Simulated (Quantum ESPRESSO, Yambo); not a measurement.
# Quasiparticle gap of BaF2 (1T monolayer) in Yambo, part 2 of 2

Wanted: ground state, empty states, screening and self-energy for BaF2 (1T monolayer).

Quantum ESPRESSO 7.5 and Yambo 5.3.0; PBE and many-body steps on it, plane waves. Known limits of the many-body steps: not at the basis limit; no spin-orbit coupling.

So far. Step 3 (Bands along the symmetry lines): The gap is 6.238 eV, −0.001 eV from the run before at this level. Step 4 (Empty states on the mesh, 6×6×1 mesh, 194 bands): On this mesh the gap is 6.238 eV.

**5. Conversion and set-up**

This step: Yambo 5.3.0; conversion and set-up on PBE, plane waves, norm-conserving pseudopotentials.

The states are converted to the many-body program's format and the q mesh is built.

The run is started by

```sh
$ (cd o/x.save; p2y > p2y.log; mv SAVE ../..); yambo > setup.log
```

Output:

```text
 Yambo, version 5.3.0

 [02] CORE Variables Setup
 =========================

  [02.01] Unit cells
  ==================

  Cell kind             :  HCP
  Atoms in the cell     :  Ba  F
  number of Ba atoms    :  1
  number of F  atoms    :  2

  List of atomic masses
  Mass of Ba    :  137.3300
  Mass of F     :  18.99800

  List of atomic coordinates    : [cc]
  Ba1       :   0.00000   0.00000  14.17295  order 1
  F1       : -0.39842E-09   4.6006       16.019      order 2
  F2       :   3.98425   2.30031  12.32669  order 3

  Alat factors          :   7.96850   6.90092  28.34589 [a.u.]
  Direct lattice volume :   1558.74    [a.u.]
  Direct lattice vectors:  A[ 1 ]  A[ 2 ]  A[ 3 ]
   A[ 1 ]:  1.000000  0.000000  0.000000  [iru]
   7.968497  0.000000  0.000000  [cc]
   A[ 2 ]: -0.500000  1.000000  0.000000  [iru]
  -3.984248  6.900921  0.000000  [cc]
   A[ 3 ]:  0.000000  0.000000  1.000000  [iru]
    0.00000   0.00000  28.34589  [cc]

  Recip. lattice volume :  0.159135 [a.u.]
  Recip. lattice vectors:  B[ 1 ]  B[ 2 ]  B[ 3 ]
   B[ 1 ]:  1.000000  0.500000  0.000000  [iku]
   0.788503  0.455243 -0.000000  [cc]
   B[ 2 ]:  0.000000  1.000000  0.000000  [iku]
   0.000000  0.910485  0.000000  [cc]
   B[ 3 ]:  0.000000  0.000000  1.000000  [iku]
   0.000000 -0.000000  0.221661  [cc]

  [02.02] Symmetries
  ==================

  Inversion symmetry    : yes
  Spatial inversion     : yes
  Inversion index       :   7
  K-space Time-reversal : no
  Magnetic symmetries   : no
  Group table correct   : yes
  Symmetries units      :  [cc]

   [S  1]:   1.0000       0.0000       0.0000      0.11713E-18   1.0000       0.0000       0.0000       0.0000       1.0000
   [S  2]:   1.0000       0.0000       0.0000      0.11713E-18  -1.0000       0.0000       0.0000       0.0000      -1.0000
   [S  3]: -0.500000  0.866025  0.000000 -0.866025 -0.500000  0.000000  0.000000  0.000000  1.000000
[...]
[S 11]:  0.500000  0.866025  0.000000  0.866025 -0.500000  0.000000  0.000000  0.000000  1.000000
   [S 12]:  0.500000 -0.866025  0.000000 -0.866025 -0.500000  0.000000  0.000000  0.000000  1.000000

  [02.03] Reciprocal space
  ========================

  nG shells         :   5750
  nG charge         :  128685
  nG WFs            :  19099
  nC WFs            :  16145
  G-vecs. in first 80 shells:  [ Number ]
     1    3    5    7    9   15   27   39   41
    53   65   67   79   81   87   99  111  123
   135  137  149  161  167  179  191  203  215
[...]
803   815   827   839   851   863   875   899
  ...
  Shell energy in first 80 shells:  [ mHa ]
[...]
3785.85      3828.69      3951.53      3952.12      4105.22      4114.65      4123.49      4151.80      4216.06
    4344.60      4473.72      4566.29      4614.83      4630.56      4781.10      4815.10      4891.36      4934.20
[...]
K/Q-points units:
  rlu = crystal or reduced units; cc = cartesian coordinates; iku = interal k-units

  K [1]          [rlu]:  0.000000  0.000000  0.000000
         WF components:  16145
  K [2]          [rlu]:  0.000000  0.166667  0.000000
         WF components:  16057
  K [3]          [rlu]:  0.000000  0.333333  0.000000
         WF components:  16068
  K [4]          [rlu]:  0.000000 -0.500000  0.000000
         WF components:  16072
  K [5]          [rlu]:  0.166667  0.166667  0.000000
         WF components:  16075
  K [6]          [rlu]:  0.166667  0.333333  0.000000
         WF components:  16096
  K [7]          [rlu]:  0.333333  0.333333  0.000000
         WF components:  16071

  [02.05] Energies & Occupations
  ==============================

  [X] === General ===
  [X] Electronic Temperature                        :  0.000000  0.000000 [eV K]
  [X] Bosonic    Temperature                        :  0.000000  0.000000 [eV K]
  [X] Finite Temperature mode                       : no
  [X] El. density                                   :  0.10390E+24 [cm-3]
  [X] Fermi Level                                   : -4.851256 [eV]

  [X] === Gaps and Widths ===
  [X] Conduction Band Min                           :  6.238022 [eV]
  [X] Valence Band Max                              :  0.000000 [eV]
  [X] Filled Bands                                  :  12
  [X] Empty Bands                                   :   13  194
  [X] Direct Gap                                    :  6.239252 [eV]
  [X] Direct Gap localized at k                     :  1
  [X] Indirect Gap                                  :  6.238022 [eV]
  [X] Indirect Gap between kpts                     :   5   1
  [X] Last valence band width                       :  0.075739 [eV]
  [X] 1st conduction band width                     :  1.762546 [eV]

  E @ K [1]:  [eV]
  -23.38719 -18.80913 -18.66348  -8.39591  -8.22884  -8.22884  -1.18701  -1.18701
[...]
occ @ K [1]
[...]
E @ K [2]:  [eV]
[...]
occ @ K [2]
[...]
E @ K [3]:  [eV]
[...]
occ @ K [3]
[...]
E @ K [4]:  [eV]
[...]
occ @ K [4]
[...]
E @ K [5]:  [eV]
[...]
occ @ K [5]
[...]
E @ K [6]:  [eV]
[...]
occ @ K [6]
[...]
E @ K [7]:  [eV]
[...]
occ @ K [7]
[...]
2.000000  2.000000  2.000000  2.000000  0.000000  0.000000  0.000000  0.000000
   0.000000  0.000000  0.000000  0.000000  0.000000  0.000000  0.000000  0.000000

 [03] Transferred momenta grid and indexing
 ==========================================

 IBZ Q-points                                      :   7
 BZ  Q-points                                      :   36

 K/Q-points units:
 rlu = crystal or reduced units; cc = cartesian coordinates; iku = interal k-units

 Q [1]          [rlu]:  0.000000  0.000000  0.000000
 Q [2]          [rlu]:  0.22542E-19  0.16667       0.0000
 Q [3]          [rlu]:  0.45083E-19  0.33333       0.0000
 Q [4]          [rlu]: -0.67625E-19 -0.50000       0.0000
 Q [5]          [rlu]:  0.166667  0.166667  0.000000
 Q [6]          [rlu]:  0.166667  0.333333  0.000000
 Q [7]          [rlu]:  0.333333  0.333333  0.000000

  [03.01] X indexes
  =================

   [03.01.01] Sigma indexes
   ========================

 [06] Game Over & Game summary
```

**6. Screening and self-energy, 6×6×1 mesh, 194 bands, screening to 142.9 eV**

G0W0 replaces the xc potential by the self-energy, built once from these orbitals. Only a window of levels is corrected, while the sums run over the empty bands that the input names.

This step: G0W0 on PBE, plane waves, norm-conserving pseudopotentials.

The input, gw1.in:

```
HF_and_locXC
gw0
dyson
ppa
em1d
rim_cut
rim_w
RandQpts= 3000000
RandGvec= 100 RL
CUTGeo= "slab z"
RandGvecW= 9 RL
EXXRLvcs= 72 Ry
VXCRLvcs= 288 Ry
Chimod= "HARTREE"
% BndsRnXp
 1 | 194 |
%
NGsBlkXp= 10.5 Ry
% LongDrXp
 1 | 1 | 0 |
%
% GbndRnge
 1 | 194 |
%
DysSolver= "n"
ExtendOut
PPAPntXp= 27.21138 eV
% QPkrange
 5 | 5 | 11 | 14 |
 1 | 1 | 11 | 14 |
%
```

The run is started by

```sh
$ OMP_NUM_THREADS=1 mpirun -n 4 yambo -F gw1.in -J gw1 -C gw1 > gw1.log
```

Output:

```text
 Yambo, version 5.3.0

 [02] CORE Variables Setup
 =========================

  [... cell, symmetries and grids as in the set-up ...]

  [02.05] Energies & Occupations
  ==============================

  [X] === General ===
  [X] Electronic Temperature                        :  0.000000  0.000000 [eV K]
  [X] Bosonic    Temperature                        :  0.000000  0.000000 [eV K]
  [X] Finite Temperature mode                       : no
  [X] El. density                                   :  0.10390E+24 [cm-3]
  [X] Fermi Level                                   : -4.851256 [eV]

  [X] === Gaps and Widths ===
  [X] Conduction Band Min                           :  6.238022 [eV]
  [X] Valence Band Max                              :  0.000000 [eV]
  [X] Filled Bands                                  :  12
  [X] Empty Bands                                   :   13  194
  [X] Direct Gap                                    :  6.239252 [eV]
  [X] Direct Gap localized at k                     :  1
  [X] Indirect Gap                                  :  6.238022 [eV]
  [X] Indirect Gap between kpts                     :   5   1
  [X] Last valence band width                       :  0.075739 [eV]
  [X] 1st conduction band width                     :  1.762546 [eV]

 [03] Transferred momenta grid and indexing
 ==========================================

 IBZ Q-points                                      :   7
 BZ  Q-points                                      :   36

 K/Q-points units:
 rlu = crystal or reduced units; cc = cartesian coordinates; iku = interal k-units

 Q [1]          [rlu]:  0.000000  0.000000  0.000000
 Q [2]          [rlu]:  0.22542E-19  0.16667       0.0000
 Q [3]          [rlu]:  0.45083E-19  0.33333       0.0000
 Q [4]          [rlu]: -0.67625E-19 -0.50000       0.0000
 Q [5]          [rlu]:  0.166667  0.166667  0.000000
 Q [6]          [rlu]:  0.166667  0.333333  0.000000
 Q [7]          [rlu]:  0.333333  0.333333  0.000000

 [04] Coloumb potential Random Integration (RIM)
 ===============================================

 Performing RIM of v_slab

  [04.01] RIM initialization
  ==========================

  * Diagonal components only detected *

  8 x (sBL volume)        :  0.035363 [a.u.]
  sBZ random points       :  3000000
  Points outside the sBZ  :  24001124
  RL volume               :  0.159135 [a.u.]
  Integrated volume       :  0.159128 [a.u.]

  [04.02] RIM integrals
  =====================

  Gamma point sphere radius             :  0.035631 [a.u.]
  Points outside the sphere             :  2398760
  [Int_sBZ(q=0) 1/q^2]*(Vol_sBZ)^(-1/3) =:  7.425070
                                 should be <:  7.795600

  Summary of Coulomb integrals for non-metallic bands |Q|[au] RIM/Bare

  Q [1] 0.100000E-4 0.952469 * Q [2] 0.151748 0.969489
  Q [5] 0.262834 1.015545 * Q [3] 0.303495 1.017749
  Q [6] 0.401486 1.015738 * Q [4] 0.455243 1.013878
  Q [7] 0.525669 1.010823
  Non-periodic chartesian directions : none
  Optical renormalization            :  28.34589 [au]
  Polarizability dimension           : length

 [05] Coloumb potential CutOffslab
 =================================

 Cut directionsZ
 Slab Cutoff:Z
 Symmetry test passed : yes

 [06] Dipoles
 ============

  [06.01] Setup: observables and procedures
  =========================================

 [07] Dynamic Dielectric Matrix (PPA)
 ====================================

 [WR./gw1//ndb.pp]---------------------------------------------------------------
  Brillouin Zone Q/K grids (IBZ/BZ)                :    7   36    7   36
  RL vectors                                       :  19113 [WF]
  Coulomb cutoff potential                         : slab z
  Electronic Temperature                           :  0.000000 [K]
  Bosonic    Temperature                           :  0.000000 [K]
  PPA    diel. fun.  energies                      : Perdew, Burke & Ernzerhof(X)+Perdew, Burke & Ernzerhof(C)
  wavefunctions                                    : Perdew, Burke & Ernzerhof(X)+Perdew, Burke & Ernzerhof(C)
  Global Gauge                                     : length
  X matrix size                                    :   827
  X band range                                     :    1  194
  X e/h energy range                               : -1.000000 -1.000000 [eV]
  X Time ordering                                  : R
  X Hxc Kernel                                     : HARTREE
  X Drude frequency                                :  0.000000  0.000000
  X poles                                          :  100.0000 [o/o]
  RL vectors in the sum                            :  19113
  [r,Vnl] included                                 : yes
  Field direction                                  :  0.707107E-5  0.707107E-5   0.00000
  BZ energy Double Grid                            : no
  BZ energy DbGd points                            : 0
  BZ Q point size factor                           : -1.000000
  X Optical Averaged directions                    : none

 [08] Local Exchange-Correlation + Non-Local Fock
 ================================================

 [VXC] Plane waves :  128685
 [EXS] Plane waves :  16169

 QP @ state[ 1 ] K range:  1  1
 QP @ state[ 1 ] b range:  11  14
 QP @ state[ 2 ] K range:   5   5
 QP @ state[ 2 ] b range:  11  14

 [xc] Functional : Perdew, Burke & Ernzerhof(X)+Perdew, Burke & Ernzerhof(C)
 [xc] LIBXC used to calculate xc functional
  PP Number of Atomic Species                      :  2
  NLCC RL compoments                               :  128685
  PP Number of Atomic Species                      :  2
  NLCC RL compoments                               :  128685

 [xc] E_xc :  -13.08809 [Ha]
      E_xc :  -26.17618 [Ry]

  Local XC kind (lXC) : Perdew, Burke & Ernzerhof(X)+Perdew, Burke & Ernzerhof(C)
  Non-Local XC kind (nlXC) : Hartree-Fock

  Corrections @ K [1] :  [eV]
 <11|nlXC|11> = -29.26417  0.19089E-16 <11|lXC|11> = -21.85889  0.000000
 <12|nlXC|12> = -29.26421 -0.49313E-18 <12|lXC|12> = -21.85889  0.18882E-15
 <13|nlXC|13> = -1.796942  0.11312E-18 <13|lXC|13> = -4.546656  0.000000
 <14|nlXC|14> = -1.239699  0.15579E-18 <14|lXC|14> = -3.040162  0.000000

  Corrections @ K [5] :  [eV]
 <11|nlXC|11> = -28.67253 -0.17517E-17 <11|lXC|11> = -21.25353 -0.47204E-15
 <12|nlXC|12> = -29.20083  0.96179E-17 <12|lXC|12> = -21.79038 -0.37763E-15
 <13|nlXC|13> = -2.339680 -0.23602E-18 <13|lXC|13> = -5.264931  0.94408E-16
 <14|nlXC|14> = -3.535172  0.21906E-18 <14|lXC|14> = -6.737483 -0.32453E-16

 [09] Dyson equation: Newton solver
 ==================================

  [09.01] RIM-W interpolation
  ===========================

  [WARNING] RIM-W works only for 2D semiconductors with slab cutoff
  Found compatible q grid: 2D
  q_min[ 1 ]:  0.16667      0.13897E-11   0.0000     [rlu]
   0.166667  0.083333  0.000000 [iku]
  q_min[ 2 ]:  0.22542E-19  0.16667       0.0000     [rlu]
   0.22542E-19  0.16667       0.0000     [iku]
  G-vectors :   9
  G-vectors loaded:   61
  Number of interpolated frequencies:  2

  Evaluating coefficients q = 0
  Evaluating coefficients q = 0

  [09.02] RIM-W integrals
  =======================

  8 x (sBL volume)        :  0.035363 [a.u.]
  sBZ random points       :  3000000
  Points outside the sBZ  :  24001124
  RL volume               :  0.159135 [a.u.]
  Integrated volume       :  0.159128 [a.u.]

  [09.03] RIM integrals
  =====================

  Comparison between head Wc = W - v averages: < Wc > [au] RIM-W/RIM

   < -Wc [Q = 1] > 0.654566E-2 0.312487E-5 * < -Wc [Q = 2] > 0.001940 0.001879
   < -Wc [Q = 3] > 0.437458E-3 0.431728E-3 * < -Wc [Q = 4] > 0.160937E-3 0.159663E-3
   < -Wc [Q = 5] > 0.610973E-3 0.602001E-3 * < -Wc [Q = 6] > 0.220822E-3 0.218924E-3
   < -Wc [Q = 7] > 0.109918E-3 0.109294E-3

  Comparison between head Wc = W - v averages: < Wc > [au] RIM-W/RIM

   < -Wc [G = 1,G`=0] > 0.654566E-2 0.312487E-5 * < -Wc [G = 2,G`=0] >-0.773478E-3  0.00000
   < -Wc [G = 3,G`=0] >-0.773412E-3  0.00000 * < -Wc [G = 4,G`=0] > 0.479865E-4  0.00000
   < -Wc [G = 5,G`=0] > 0.479779E-4  0.00000 * < -Wc [G = 6,G`=0] >-0.157135E-4  0.00000
   < -Wc [G = 7,G`=0] >-0.157003E-4  0.00000 * < -Wc [G = 8,G`=0] >-0.205159E-5  0.00000
   < -Wc [G = 9,G`=0] >-0.205323E-5  0.00000

 [10] G0W0 (W PPA)
 =================

 [  GW  ] Bands range     :    1  194
 [GW/PPA] G damping       :  0.100000 [eV]

 QP @ state[ 1 ] K range:  1  1
 QP @ state[ 1 ] b range:  11  14
 QP @ state[ 2 ] K range:   5   5
 QP @ state[ 2 ] b range:  11  14

  Sc/G bands                                       :    1  194
  Sc/G damping                                     :  0.100000 ev
  Sc bands terminator                              : no
  Sx RL components                                 :  16169

  QP @ state[ 1 ] K range                          :  1  1
  QP @ state[ 1 ] b range                          :  11  14
  QP @ state[ 2 ] K range                          :   5   5
  QP @ state[ 2 ] b range                          :  11  14
  GF energies kind                                 : Perdew, Burke & Ernzerhof(X)+Perdew, Burke & Ernzerhof(C)
  GF WF`s kind                                     : Perdew, Burke & Ernzerhof(X)+Perdew, Burke & Ernzerhof(C)
  Xs energies kind                                 : Perdew, Burke & Ernzerhof(X)+Perdew, Burke & Ernzerhof(C)
  Xs WF`s kind                                     : Perdew, Burke & Ernzerhof(X)+Perdew, Burke & Ernzerhof(C)

 [14] Game Over & Game summary
```

This step gave:

```yaml
g0w0_gap_on_the_points_computed: 9.777 eV
starting_gap_on_the_mesh: 6.238 eV
k_of_the_valence_top: 0, 0, 0
k_of_the_conduction_bottom: 0, 0, 0
least_direct_g0w0_gap_on_the_computed_points: 9.777 eV
z_at_the_valence_top: 0.8070
z_at_the_conduction_bottom: 0.9359
```

The gap on the mesh goes from 6.24 eV to 9.78 eV, a correction of +3.54 eV.

Limits: finite bands, cutoff and mesh; no spin-orbit coupling. v1 is the top filled band, c1 the lowest empty one. The levels before and after the correction (eV, zero at the valence-band top of each column):

```
           conduction bottom  valence top
Kohn-Sham               6.24         0.00
     G0W0               9.78         0.00
```

```
             level  energy (eV)
Kohn-Sham  Γ v2-v1       -0.001
Kohn-Sham     Γ c1        6.238
Kohn-Sham     Γ c2        7.268
     G0W0  Γ v2-v1        0.000
     G0W0     Γ c1        9.777
     G0W0     Γ c2       10.486
```

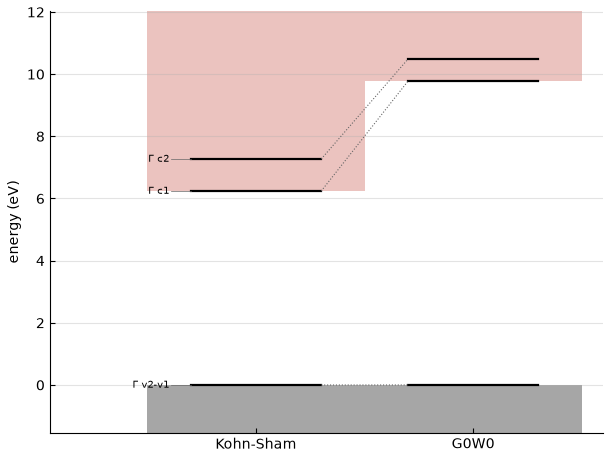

Levels before and after the correction. Shaded: valence and conduction bands.

**7. Where the time went**

Times are wall times on the hardware named with each run, good to a factor of about two.

```
                          step     time  memory (GiB)
                  ground state     14 s          0.58
bands along the symmetry lines     11 s          0.45
      empty states on the mesh     55 s           1.3
```

**8. Results**

| Property | Result |
| --- | --- |
| PBE gap | 6.24 eV, indirect (only 1 meV under the direct gap) |
| G0W0 gap on the mesh | 9.78 eV |
| GW settings | 6×6×1 mesh, 194 bands, screening to 142.9 eV, Godby-Needs plasmon pole |
| known limits | not at the basis limit; no spin-orbit coupling |

**Reading.** G0W0 moves the gap on the mesh from 6.24 eV to 9.78 eV (+3.54 eV), with Z of 0.81 and 0.94 at the edges. Only 2 of the mesh's irreducible points were corrected, so a valley elsewhere could overtake. The dearest step here is «screening and self-energy». Bands and cutoff are finite, so the gap is not at the basis limit. The miss can reach some tenths of an eV and take either sign; the mesh is an error of its own. In the G0W0 run levels were corrected at 2 k points alone, so a gap called «on the mesh» is the least over those, and an edge elsewhere would be missed. The many-body steps are scalar-relativistic: spin-orbit coupling is not in them.

[Paths, hosts, dates, memory and timing lines, banners, echoed tables and standing remarks are left out of the program output.]

[Logs are printed without paths, hosts, clocks, repeated set-up lines and the standing remarks that a program may print on its own settings, such as how far it seeks lower states.]

[Runs of the session that timed out or met a known fault of the program may be left out.]

[Hosts, paths, dates, database ids (printed as entryN), source tags and the programs' standing remarks are cut or masked in the printed files.]
